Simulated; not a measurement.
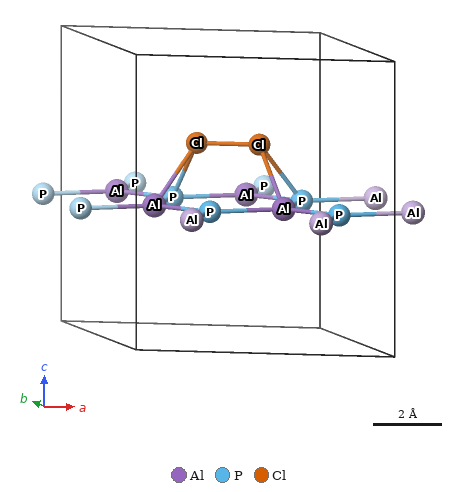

**Figure 1.** The input geometry (ball-and-stick view of the cell of the calculation, with the vacuum cut short, seen slightly off an axis; neighbours outside the cell are drawn fainter).

**Al$_{2}$P$_{2}$Cl: single-point calculation**

- system: Al$_{2}$P$_{2}$Cl (slab, 10 atoms in the cell)
- method: DFT PBE+D3(BJ), scalar-relativistic, plane waves, PAW, PAW set soft_1, no spin polarisation

Figures and captions count atoms from 1; the log counts them from 0 in places.

Input file
```yaml
crystal:
  lattice:
    - [7.8526112915, -1.0e-10, 0.0]
    - [-3.9263056457, 6.8005608646, 0.0]
    - [0.0, 0.0, 18.0087508995]
  atoms:
    - { symbol: Al, position: [0.1666666667, 0.3333333333, 0.2226001638] }
    - { symbol: Al, position: [0.1666666667, 0.8333333333, 0.2226001638] }
    - { symbol: Al, position: [0.6666666667, 0.3333333333, 0.2226001638] }
    - { symbol: Al, position: [0.6666666667, 0.8333333333, 0.2226001638] }
    - { symbol: P, position: [0.3333333333, 0.1666666667, 0.2221142389] }
    - { symbol: P, position: [0.3333333333, 0.6666666667, 0.2221142389] }
    - { symbol: P, position: [0.8333333333, 0.1666666667, 0.2221142389] }
    - { symbol: P, position: [0.8333333333, 0.6666666667, 0.2221142389] }
    - { symbol: Cl, position: [0.3790211352, 0.5, 0.3203304289] }
    - { symbol: Cl, position: [0.6209788648, 0.5, 0.3203304289] }
basis:
  ecutwfc: 420
kpoints:
  mp_grid: { grid: [6, 6, 1] }
hamiltonian:
  xc: pbe
  pseudopotentials: { kind: paw, paw: { folder: soft_1 } }
  dispersion: d3bj
scf:
  occupations: { method: gaussian, width: 0.05 }
output:
  forces: true
  eigenvalues: true
  write_density: true
  write_potential: true
  elf: true
  volumetric_format: npy
efield:
  axis: 3
  dipole_correction: true
  ramp_width: 0.04
```

Run on 1 thread of Arm Neoverse V1, 24 GiB of memory available, shared host.

Launched with:
```bash
dft run input.yaml --threads 1 --pin off --max-ram 3072MiB --backend cpu --events-out ev --progress --plain --runs-dir out
```

Log
```
Engine: dft, aarch64-unknown-linux-gnu
Pseudopotentials: kind: paw
Pseudopotential: Al, paw, valence charge 3, recommended cutoff 420 eV (normal), [file]
Pseudopotential: P, paw, valence charge 5, recommended cutoff 420 eV (normal), [file]
Pseudopotential: Cl, paw, valence charge 7, recommended cutoff 420 eV (normal), [file]
Functional definition: PBE
  parameter kappa = 0.804
  parameter beta = 0.06672455060314922
  exchange = pbe_x(kappa = kappa, mu = beta*pi^2/3)
  correlation = pbe_c(beta = beta)
Crystal: 10 atoms, lattice volume = 961.706 Å³
Basis set: ecut = 420 eV, 18739 PW (Γ), exchange–correlation on 108×108×250 points (8 copies of the dense FFT grid, shifted against one another)
Bands: 33, of which v1, the nominal top of the filled ones, is band 23 counted from 1 (22 counted from 0)
Symmetry: 2 space group operations
Space group: Cm (ITA 8), of the structure as read, at distance tolerance 9.9e-5 Å
k-points: 13 of 36 (time reversal used)
Non-local potential: Al, projectors of the file, l = 0: 2, l = 1: 2, l = 2: 1
Non-local potential: P, projectors of the file, l = 0: 2, l = 1: 2, l = 2: 1
Non-local potential: Cl, projectors of the file, l = 0: 2, l = 1: 2, l = 2: 1
PAW form: soft (Blöchl's): semilocal exchange-correlation on the pseudo side does not see the compensation charge
PAW one-centre angular grid: Al, 110 points (default); XC on 64 Gauss nodes
PAW one-centre angular grid: P, 110 points (default); XC on 64 Gauss nodes
PAW one-centre angular grid: Cl, 110 points (default); XC on 64 Gauss nodes
Initial density: superposition of atomic densities (neutral atoms: chi_scale 0, normalization atom)
Initial wavefunctions: pseudopotential atomic-orbital guess
Functional: x = pbe(κ = 0.804, μ = 0.2195149727645171), c = pbe(β = 0.06672455060314922)
SCF iter   1: F=—  HF=-7332.853840 eV  |F-HF|=—  |Δ(HF+E_count)|=         —  Δρ=2.50e-2  dr2=1.13e1  ethr=3.10e-3  p=-0.000 e·Å  D=-2.01e-7 V/Å  ΔV_dip=0.00 eV  dr2_dipole=1.42e-1  V_vac-E_F(+/−)=5.41/5.41 eV  ⟨swp⟩=12.5  Hψ=3161  notcnv=0  defer=1
efield: sawtooth ramp at fractional position 0.7512 (placed from the atoms, in the widest stretch of the axis that holds none; the zero of the levels goes with the place), width 0.0400; the density the first Hamiltonian is built on has a dipole p = -0.000 e·Å; the dipole correction subtracts the counter field D = -2.01e-7 V/Å, which shifts the + side's vacuum level by +0.00 eV against the − side's; the planar-averaged density in the ramp window peaks in size at 2.8e-7 e/Å³
preconditioner: auto → Resta (q_TF=auto, 1.644 Å⁻¹)  ε∞=1.9  [insulator: Δε(μ)=1.195 eV  Ē_g=8.322 eV  σ=0.050 eV  W_gap=1.00  n_scr=68 (ndim 8)  ℏωp=7.8 eV  f_vac=0.669  D(μ)=0.00/eV (n_scr^D=0)  ε∞_Penn≈1.9  vacuum switching on, ρ_ref=5.0e-3 e/Å³]
SCF iter   2: F=—  HF=-7330.244231 eV  |F-HF|=—  |Δ(HF+E_count)|=    2.61e0  Δρ=1.21e-2  dr2=2.85e0  ethr=3.10e-3  p=0.362 e·Å  D=6.82e-2 V/Å  ΔV_dip=-1.23 eV  dr2_dipole=2.65e-1  V_vac-E_F(+/−)=4.05/5.27 eV  ⟨swp⟩=5.5  Hψ=1377  notcnv=0  defer=47
SCF iter   3: F=—  HF=-7329.950198 eV  |F-HF|=—  |Δ(HF+E_count)|=   2.94e-1  Δρ=7.41e-3  dr2=1.37e0  ethr=3.10e-3  p=-0.066 e·Å  D=-1.24e-2 V/Å  ΔV_dip=0.22 eV  dr2_dipole=1.24e-1  V_vac-E_F(+/−)=4.35/4.13 eV  ⟨swp⟩=4.5  Hψ=1057  notcnv=0  defer=58
SCF iter   4: F=—  HF=-7329.710070 eV  |F-HF|=—  |Δ(HF+E_count)|=   2.40e-1  Δρ=2.73e-3  dr2=5.82e-2  ethr=2.98e-3  p=0.104 e·Å  D=1.96e-2 V/Å  ΔV_dip=-0.35 eV  dr2_dipole=5.43e-4  V_vac-E_F(+/−)=4.08/4.43 eV  ⟨swp⟩=3.1  Hψ=713  notcnv=0  defer=53
SCF iter   5: F=—  HF=-7329.716288 eV  |F-HF|=—  |Δ(HF+E_count)|=   6.22e-3  Δρ=5.40e-4  dr2=7.03e-3  ethr=1.26e-4  p=0.079 e·Å  D=1.49e-2 V/Å  ΔV_dip=-0.27 eV  dr2_dipole=7.98e-4  V_vac-E_F(+/−)=4.02/4.29 eV  ⟨swp⟩=3.3  Hψ=863  notcnv=0  defer=53
SCF iter   6: F=—  HF=-7329.715660 eV  |F-HF|=—  |Δ(HF+E_count)|=   6.28e-4  Δρ=1.91e-4  dr2=4.67e-4  ethr=1.53e-5  p=0.062 e·Å  D=1.16e-2 V/Å  ΔV_dip=-0.21 eV  dr2_dipole=5.39e-7  V_vac-E_F(+/−)=4.04/4.25 eV  ⟨swp⟩=2.2  Hψ=565  notcnv=0  defer=53
SCF iter   7: F=—  HF=-7329.715913 eV  |F-HF|=—  |Δ(HF+E_count)|=   2.53e-4  Δρ=8.95e-5  dr2=2.05e-4  ethr=1.01e-6  p=0.062 e·Å  D=1.16e-2 V/Å  ΔV_dip=-0.21 eV  dr2_dipole=5.12e-6  V_vac-E_F(+/−)=4.04/4.25 eV  ⟨swp⟩=2.2  Hψ=706  notcnv=0  defer=53
SCF iter   8: F=—  HF=-7329.715893 eV  |F-HF|=—  |Δ(HF+E_count)|=   1.97e-5  Δρ=2.65e-5  dr2=1.85e-5  ethr=4.45e-7  p=0.061 e·Å  D=1.16e-2 V/Å  ΔV_dip=-0.21 eV  dr2_dipole=2.06e-6  V_vac-E_F(+/−)=4.04/4.24 eV  ⟨swp⟩=2.2  Hψ=560  notcnv=0  defer=53
SCF iter   9: F=—  HF=-7329.715749 eV  |F-HF|=—  |Δ(HF+E_count)|=   1.44e-4  Δρ=9.71e-6  dr2=1.76e-6  ethr=4.03e-8  p=0.062 e·Å  D=1.17e-2 V/Å  ΔV_dip=-0.21 eV  dr2_dipole=1.53e-7  V_vac-E_F(+/−)=4.03/4.25 eV  ⟨swp⟩=2.0  Hψ=705  notcnv=0  defer=53
SCF iter  10: F=—  HF=-7329.715749 eV  |F-HF|=—  |Δ(HF+E_count)|=   3.12e-8  Δρ=3.28e-6  dr2=3.33e-7  ethr=3.82e-9  p=0.062 e·Å  D=1.17e-2 V/Å  ΔV_dip=-0.21 eV  dr2_dipole=3.97e-10  V_vac-E_F(+/−)=4.03/4.24 eV  ⟨swp⟩=2.1  Hψ=662  notcnv=0  defer=53
SCF iter  11: F=-7329.715749 eV  HF=-7329.715749 eV  |F-HF|=1.07e-8  |Δ(HF+E_count)|=   6.21e-9  Δρ=1.19e-6  dr2=2.08e-8  ethr=2.17e-10  p=0.062 e·Å  D=1.17e-2 V/Å  ΔV_dip=-0.21 eV  dr2_dipole=3.35e-12  V_vac-E_F(+/−)=4.03/4.24 eV  ⟨swp⟩=27.5  Hψ=4907  notcnv=0
SCF 1 converged in 11 iterations: F = -7329.715749 eV  dr2 = 2.08e-8
  greatest PAW one-centre occupation: 0.933 electrons in one spin orbital (limit 2), on the Cl atom at site 9 (counted from 0), in its partial waves of l = 0
```

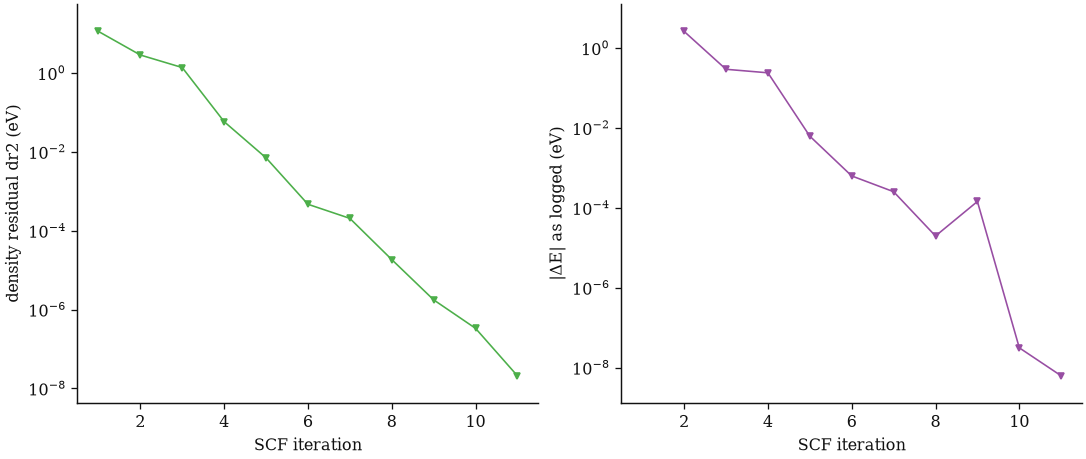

**Figure 2.** Convergence of the self-consistent field: density residual dr2 and size of the energy change against the SCF iteration. The residual falls at every step.

```
WARN: The output density's exchange-correlation potential varies sharply where the density is thin. Do not read a vacuum level from v_tot or v_xc, or from such a field of the output density. On a cell that repeats whose density bears no net charge and no dipole along the vacuum's axis use v_es (v_loc + v_h of the components); under efield.dipole_correction with no amplitude use v_es + v_field, which holds any external_charges[].barrier, or the levels of the report's work_function block, which leave it out; under a non-zero efield.amplitude the vacuum is tilted and has no level; on a cell that repeats and bears such a dipole with no correction it is tilted too, and efield.dipole_correction with no amplitude gives each side of its ramp a level where efield: is served; in a cell that repeats whose density bears a net charge (total_charge, or a fill off its count) it is curved and has none; of a slab under crystal.periodic whose density bears no net charge use v_es, which has a level on each side, short of where the two are joined; of another it falls or rises all the way out and has none; of a slab beside external_charges read slab_vacuum_level instead, which it has where they leave it neutral. The grid or the basis barely resolves most such structure, and the values can differ between equally converged runs; as a rule a tighter scf.convergence.dr2_threshold does not remove it. Where the density itself ripples (under the LDA too) a higher basis.ecutwfc lessens it. The files hold the spikes' plane waves up to the density's cutoff. Files: v_tot_of_output_density and the like, and their columns of v_z.tsv (output.write_potential); v_xc_of_output_density and the like, and their columns of v_comp_z.tsv (output.write_potential_components). Measured: with its Gaussian average of σ = 0.25 Å subtracted twice, the exchange-correlation potential is over 0.1 eV at 34 of the grid points where the equally averaged density (valence and model cores) is under 1e-3 e/Å³, and 0.191 eV at the most among them, at an averaged density of 8.8e-4 e/Å³. The input density's (outcome.potential() and, of a run that writes arrays, v_tot and v_xc) is over 0.1 eV, so measured, at 34 points of its own thin density, 0.191 eV at the most. See output.write_potential in the manual, Limitations
SCF converged after 11 iterations
Free energy (F): -7329.715749 eV
Harris-Foulkes:  -7329.715749 eV  (|F-HF|=1.07e-8)
Internal energy: -7329.715749 eV  (E = F + TS)
E sigma→0 (E₀):  -7329.715749 eV
Fermi energy:    -1.904079 eV
Dipole field:    D = 0.011670 V/Å  (p = 0.062021 e·Å, saw-weighted, corrected)
Work function:   Φ+ = 4.0344 eV   Φ− = 4.2445 eV
Levels:          The Fermi level and band energies are counted from a zero that moves with the ramp; work functions are not
--- Per-component energies (eV) ---
  E_band       = -396.073929
  E_kinetic    = 686.761163
  E_local      = -8436.554081  (includes V_loc(G=0)·N_el)
  E_nonlocal   = 236.866826
  E_hartree    = 3882.196494
  E_xc         = -659.944293
  E_vxc        = -596.568154  (∫ρ·V_xc dr)
  E_paw        = -5429.482742  (= ΣΔE_a)
  E_vpaw       = -51.156309  (= ΣTr[D̂ρ^β])
  E_aug_tail   = 0.000215  (compensation charges beyond the density's cutoff)
  E_efield     = 0.000362  (sawtooth field / dipole correction)
  E_vefield    = 0.185266  (∫n·V_field dr)
  E_ewald      = 2391.897880
  E_disp       = -1.457572  (pairwise vdW)
  E_smearing   = -0.000000  (= −TS)
  E_closure    = -0.000000  (closes the sum)
  Σ components = -7329.715749   (vs F -7329.715749, Δ=0.00e0)
--- Forces (eV/Å), atoms counted from 1 ---
  atom   1  Al    -0.14020306    -0.80069124    -0.26738754
  atom   2  Al     0.00000000     0.72676582    -0.86220736
  atom   3  Al     0.14020306    -0.80069124    -0.26738754
  atom   4  Al     0.00000000     1.00608216    -0.53543876
  atom   5  P     -0.00000000    -1.24552694    -0.96719731
  atom   6  P     -1.71428688     1.35474178    -1.86545261
  atom   7  P     -0.00000000    -0.14789833    -0.02715501
  atom   8  P      1.71428688     1.35474178    -1.86545261
  atom   9  Cl    -7.21557075    -0.72376245     3.32885414
  atom  10  Cl     7.21557075    -0.72376245     3.32885414
  max |Σ_I F_I| component: 2.95e-5 eV/Å
--- Band table (eV; the first three rows and the last of 13) ---
  k-point 0: bands = ["-22.6795", "-18.3678", "-14.3289", "-12.7705", "-12.6489", "-12.3275", "-11.0996", "-9.8265", "-9.3433", "-8.8134", "-8.0611", "-7.0365", "-7.0365", "-6.2362", "-5.3932", "-4.9219", "-4.5450", "-4.5299", "-3.9616", "-3.9152", "-3.2419", "-2.7287", "-2.6297", "-1.1099", "-0.8929", "-0.8814", "-0.7272", "-0.6921", "-0.4887", "0.8506", "0.8894", "1.2392", "1.4360"]
  k-point 1: bands = ["-22.6795", "-18.3680", "-14.2987", "-12.8752", "-12.6520", "-12.3271", "-11.0283", "-9.8036", "-9.3301", "-8.7480", "-7.9704", "-7.0906", "-6.9764", "-6.2466", "-5.4186", "-5.1460", "-4.6991", "-4.6161", "-4.0699", "-4.0358", "-3.2744", "-2.7768", "-2.5858", "-0.8917", "-0.8404", "-0.7010", "-0.4113", "-0.3347", "-0.3226", "0.8483", "0.9240", "1.2917", "1.5062"]
  k-point 2: bands = ["-22.6794", "-18.3684", "-14.2288", "-13.0704", "-12.6581", "-12.3328", "-10.9032", "-9.7429", "-9.3374", "-8.5948", "-7.7185", "-7.2331", "-6.7744", "-6.2598", "-5.6638", "-5.4910", "-5.2362", "-4.6891", "-4.1798", "-4.0547", "-3.3383", "-2.8809", "-2.5178", "-0.8916", "-0.6022", "-0.3398", "0.0198", "0.4035", "0.5212", "0.7976", "1.2103", "1.4978", "1.7637"]
  k-point 12: bands = ["-22.6790", "-18.3754", "-14.0616", "-13.1559", "-12.7785", "-12.4682", "-10.8976", "-9.5146", "-9.1921", "-8.4421", "-7.8268", "-7.3346", "-6.6183", "-6.2115", "-5.9011", "-5.4654", "-5.3332", "-4.9076", "-4.5739", "-3.8376", "-3.4838", "-2.9645", "-2.5258", "-1.3068", "-0.1386", "-0.0352", "0.4274", "0.7093", "1.0978", "1.3514", "1.6786", "1.7225", "1.9855"]
```

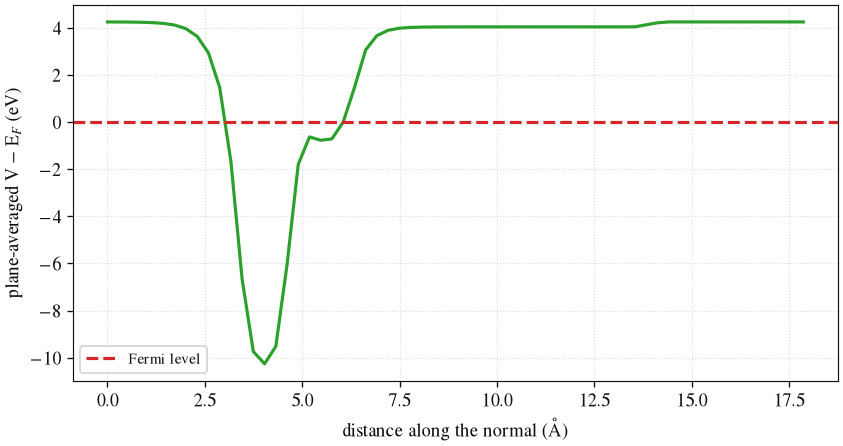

**Figure 3.** Plane average of the electrostatic potential energy of an electron across the cell, from the Fermi level. The vacuum level lies 4.03 eV above the Fermi level on the upper side and 4.24 eV on the lower.

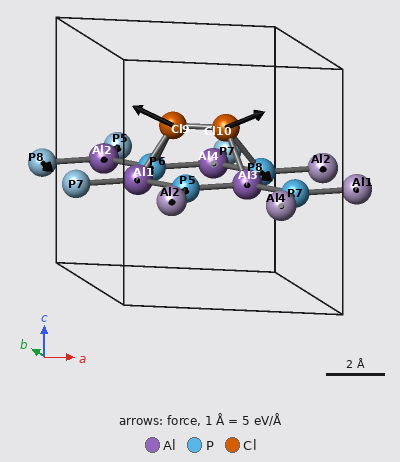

**Figure 4.** Forces on the atoms as black arrows (ball-and-stick view of the cell of the calculation, with the vacuum cut short, seen slightly off an axis; neighbours outside the cell are drawn fainter; atoms are numbered from 1 in the order of the input); the smallest are left out. The largest act on Cl9, Cl10 (7.98 eV/Å); P6, P8 (2.87 eV/Å). The geometry is not a stationary point of this energy.

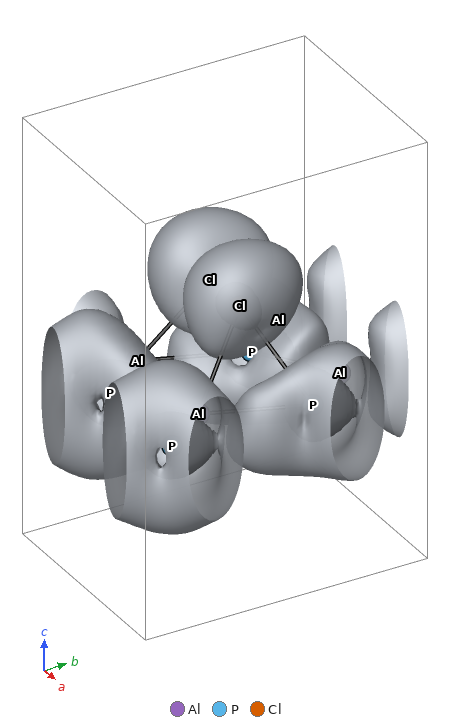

**Figure 5.** Isosurface of the electron localisation function at 0.7 (grey), seen slightly off an axis. Core shells and regions of very low density are left out. Sticks mark near contacts. Counts are for one cell; the picture repeats the cell along the surface. Profiles from the grid: Cl–Cl (1.90 Å): the ELF peaks at about 0.70 between the atoms. Al–P (2.27 Å): the ELF peaks at about 0.95 between the atoms, which marks localised, shared-pair bonding. The fields are those of the smooth PAW valence density.

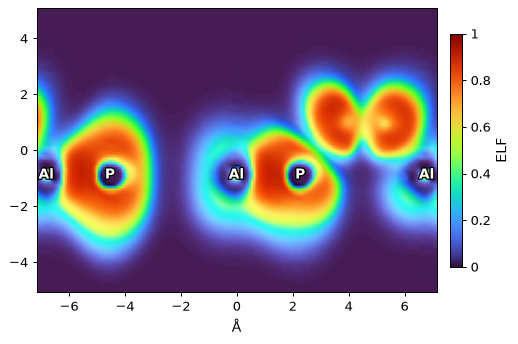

**Figure 6.** ELF on the (110) plane of the calculation cell, a cut from vacuum to vacuum. The section cuts through Al and P sites. Al–P (2.27 Å): the ELF peaks at about 0.95 between the atoms (localised, shared-pair bonding).

Results in brief

| quantity | value |
| --- | --- |
| outcome | converged |
| electrons treated | 46 |
| free energy | −7329.7157 eV |
| work function, top face | 4.03 eV |
| work function, bottom face | 4.24 eV |
| Fermi energy | −1.904 eV |
| gap on the k-point mesh | 1.18 eV |
| work function (upper face) | 4.03 eV |
| largest force (length of the vector) | 7.979 eV/Å |
| wall time | 63 s |
| peak memory | 0.89 GiB |

Notes

Warnings of the run: the exchange-correlation potential is rough where the density is thin.
